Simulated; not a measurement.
# Calculations on CH$_{3}$F$_{4}$Si

## 1. Relaxation

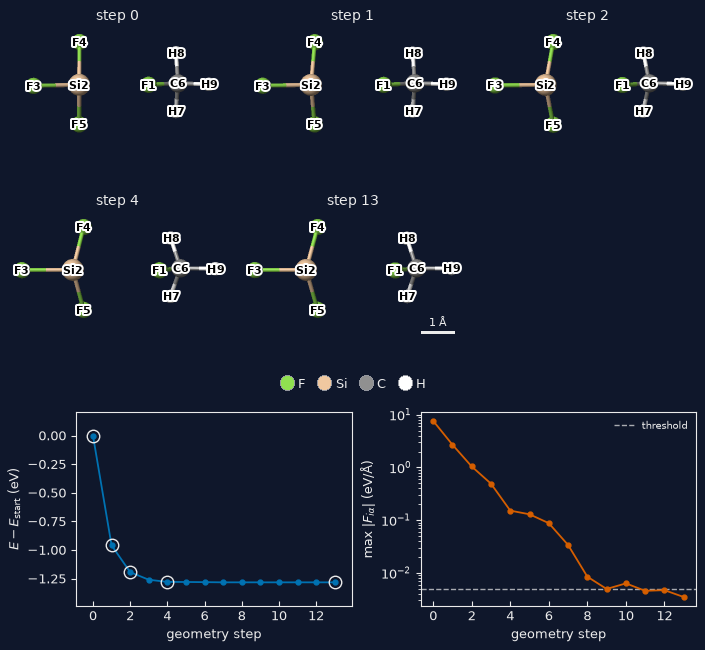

Frames of a relaxation of CH$_{3}$F$_{4}$Si (multiplicity 2) (started from a transition state, displaced along its imaginary mode), marked on the history of the run. A ball-and-stick model, seen at a tilt.

All numbers below come from UKS PBE0-D4/def2-TZVP.

Input file:
```yaml
crystal:
  periodic: [false, false, false]
  atoms:
    - {symbol: F, position_ang: [0.735384, 0.251227, 0.228555]}
    - {symbol: Si, position_ang: [-0.027079, -1.143726, -1.204851]}
    - {symbol: F, position_ang: [0.015171, -2.217986, -2.341086]}
    - {symbol: F, position_ang: [-0.897684, -1.796040, -0.010605]}
    - {symbol: F, position_ang: [-0.974735, 0.040792, -1.763519]}
    - {symbol: C, position_ang: [0.385334, 1.032892, 1.074651]}
    - {symbol: H, position_ang: [-0.277830, 1.820137, 0.623019]}
    - {symbol: H, position_ang: [-0.217411, 0.511478, 1.868722]}
    - {symbol: H, position_ang: [1.258850, 1.501225, 1.525113]}
basis:
  gaussian: {orbitals: def2-TZVP}
magnetization: {spin_polarized: true, initial_magnetization: 1}
hamiltonian: {xc: pbe0, dispersion: d4}
relax: {f_tol: 0.005, max_steps: 200}
```

Run as
```bash
dft run in.yaml --threads 4 --pin off --events-out ev --progress --plain --max-ram 46080MiB --backend cuda --devices 0, --max-vram 37GiB
```

Describe the path.

Answer. F3 moves most after the best rigid fit: 0.60 Å. Largest moves by element: F 0.60 Å, H 0.48 Å, Si 0.26 Å, C 0.14 Å. Some distances before and after: F1–Si2 2.141 → 2.748 Å, F1–C6 1.204 → 1.389 Å, C6–H8 1.125 → 1.091 Å, C6–H7 1.124 → 1.091 Å. Among the angles between lasting bonds that change: F4–Si2–F5 103.6° → 107.1°, H7–C6–H8 107.0° → 110.4°, F1–C6–H8 110.5° → 108.5°. After 13 geometry steps the energy has fallen by 1.283 eV. Largest force component: 7.6 eV/Å at the start, 0.0035 eV/Å at the end. From step 0 to 1: F3 moves most (0.19 Å), energy −0.958 eV. From step 1 to 2: F1 moves most (0.20 Å), energy −0.235 eV. From step 2 to 4: F1 moves most (0.26 Å), energy −0.085 eV. From step 4 to 13: F3 moves most (0.06 Å), energy −0.004 eV.

## 2. Relaxation

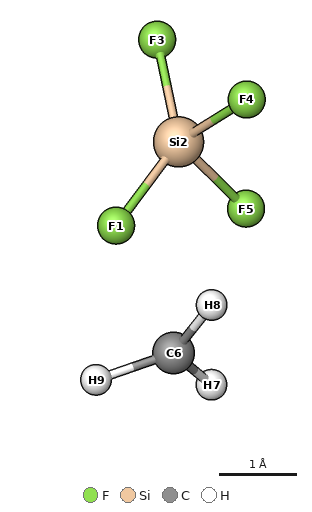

CH3F4Si (multiplicity 2) (started from a transition state, displaced along its imaginary mode), before the relaxation. The picture is a ball-and-stick view, seen from a free direction.

Computed with UKS PBE0-D4/def2-TZVP.

Input
```yaml
crystal:
  periodic: [false, false, false]
  atoms:
    - {symbol: F, position_ang: [0.844867, -0.153424, -0.200713]}
    - {symbol: Si, position_ang: [-0.070242, -1.039089, -1.096036]}
    - {symbol: F, position_ang: [0.087678, -2.158153, -2.275877]}
    - {symbol: F, position_ang: [-0.901889, -1.810860, -0.011264]}
    - {symbol: F, position_ang: [-0.980502, 0.046017, -1.767812]}
    - {symbol: C, position_ang: [0.246823, 1.250265, 1.307657]}
    - {symbol: H, position_ang: [-0.289417, 1.853480, 0.615011]}
    - {symbol: H, position_ang: [-0.228376, 0.497978, 1.891349]}
    - {symbol: H, position_ang: [1.291058, 1.513785, 1.537685]}
basis:
  gaussian: {orbitals: def2-TZVP}
magnetization: {spin_polarized: true, initial_magnetization: 1}
hamiltonian: {xc: pbe0, dispersion: d4}
relax: {f_tol: 0.005, max_steps: 200}
```

Launched with:
```bash
dft run in.yaml --threads 4 --pin off --events-out ev --progress --plain --max-ram 46080MiB --backend cuda --devices 0, --max-vram 37GiB
```

> Where does the relaxation end?

The energy falls by 1.325 eV in 10 accepted moves (12 points after the start). The largest force component goes from 2.6 to 0.003 eV/Å. The line search rejected the trial steps at points 8, 10 of the run, counted from 0. F1 moves most after the best rigid fit: 1.04 Å. Largest moves by element: F 1.04 Å, H 0.35 Å, C 0.24 Å, Si 0.06 Å. Among the contacts that change: Si2–F3 1.634 → 1.564 Å, C6–H9 1.101 → 1.080 Å, C6–H7 1.064 → 1.080 Å, Si2–F4 1.570 → 1.562 Å. Among the angles between lasting bonds that change: F1–Si2–F3 138.4° → 108.7°, F1–Si2–F4 101.2° → 110.2°, F3–Si2–F4 102.3° → 108.7°.

The structure at the end:

```xyz
9

F     1.4481   -0.7244   -0.8306
Si   -0.0448   -1.0736   -1.1310
F    -0.0905   -2.1499   -2.2647
F    -0.7288   -1.6597    0.1454
F    -0.8093    0.1994   -1.6164
C     0.0558    1.3413    1.4130
H    -0.5125    2.0343    0.8098
H    -0.4535    0.6764    2.0954
H     1.1355    1.3562    1.3792
```

The end point in the same view:

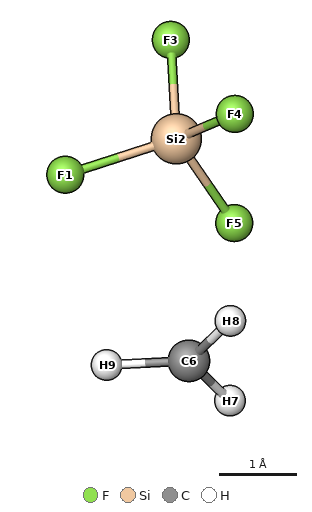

## 3. Reaction

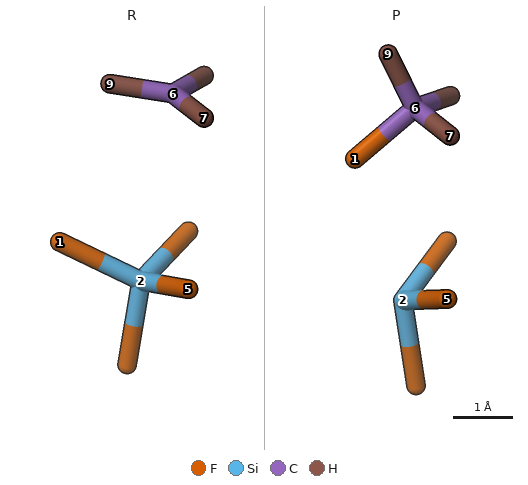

Reactant (R) and product (P) of one elementary step of CH3F4Si (multiplicity 2). The picture is a stick view, seen from a free direction.

Stationary points at PBE0-D4/def2-TZVP, single-point energies with CCSD(T)/CBS, r2SCAN-D4, CCSD(T) (def2-TZVPP where no basis is named). The energies are electronic, without zero-point or thermal terms, and both ends are the minima reached downhill from the saddle, with any fragments still in contact. CCSD(T)/CBS stands for a frozen-core estimate: MP2 correlation extrapolated from def2-TZVPP and def2-QZVPP, CCSD(T) minus MP2 from the smaller set.

R:
```xyz
9

F     1.4533   -0.7194   -0.8260
Si   -0.0374   -1.0735   -1.1313
F    -0.0758   -2.1498   -2.2654
F    -0.7237   -1.6622    0.1426
F    -0.8046    0.1970   -1.6190
C     0.0467    1.3412    1.4134
H    -0.5220    2.0324    0.8085
H    -0.4627    0.6745    2.0940
H     1.1264    1.3597    1.3832
```

P:
```xyz
9

F     1.2041    0.3835    0.3454
Si   -0.0647   -1.3240   -1.3943
F    -0.5622   -2.3729   -2.4769
F    -0.6656   -1.7939   -0.0034
F    -0.7528    0.0583   -1.7575
C     0.3658    1.1243    1.1684
H    -0.2803    1.7394    0.5412
H    -0.2303    0.4344    1.7667
H     0.9860    1.7509    1.8104
```

Predict the saddle point between them and the barrier.

Answer. Counted by bonded pieces, R holds CH₃ + SiF₄ and P holds CH₃F + SiF₃. From R over the saddle to P, a bond forms: F1–C6 (3.35 → 1.67 → 1.39 Å). A bond breaks: F1–Si2 (1.56 → 1.83 → 2.75 Å). The saddle has one imaginary mode, 758i cm⁻¹. With CCSD(T)/CBS the barrier is 71.0 kcal/mol from R and 20.3 kcal/mol from P, and P lies 50.7 kcal/mol above R.

| level | barrier from R (kcal/mol) | barrier from P (kcal/mol) | P less R (kcal/mol) |
| --- | --- | --- | --- |
| CCSD(T)/CBS | 71.0 | 20.3 | 50.7 |
| r2SCAN-D4 | 60.6 | 12.0 | 48.7 |
| CCSD(T) | 72.0 | 21.7 | 50.4 |

Against CCSD(T)/CBS, CCSD(T) comes closest on the barrier from R (+1.0 kcal/mol) and r2SCAN-D4 misses most (−10.4 kcal/mol).

Saddle geometry:

```xyz
9

F     0.7901    0.0489    0.0139
Si   -0.0487   -1.0914   -1.1504
F     0.0514   -2.1881   -2.3085
F    -0.8998   -1.8034   -0.0109
F    -0.9776    0.0434   -1.7657
C     0.3161    1.1416    1.1912
H    -0.2836    1.8368    0.6190
H    -0.2229    0.5047    1.8800
H     1.2750    1.5075    1.5314
```

The saddle point in the same view, with dashed sticks for the bonds that form or break:

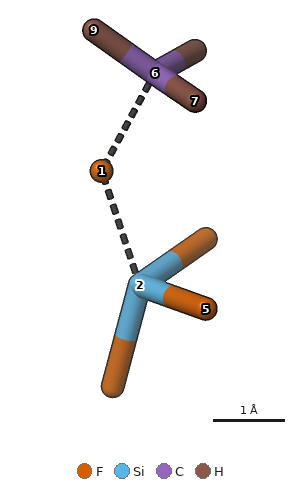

Limits of the set-up: the start holds two separate molecules, 3.1 Å apart at their closest, whose relative position is a soft coordinate.

Wall times with 9 atoms in the input, where recorded: r2SCAN-D4/def2-TZVPP (3 runs), 4.2 to 5.5 s each on 4 threads; CCSD(T)/def2-TZVPP (3 runs), 7 to 10 s each on one NVIDIA H100 GPU, with 4 threads; PBE0-D4/def2-TZVP (2 runs), 13 to 24 s each on one NVIDIA H100 GPU, with 4 threads; PBE0-D4/def2-TZVP vibrational analysis (3 runs), 32 to 72 s each on one NVIDIA H100 GPU, with 4 threads. They ran on 4 threads of AMD EPYC 7R13, plus one NVIDIA H100 GPU for 8 of the runs. The times give a sense of scale, and aren't a controlled comparison. The hosts and some GPUs were shared with other jobs. The program was a development build.
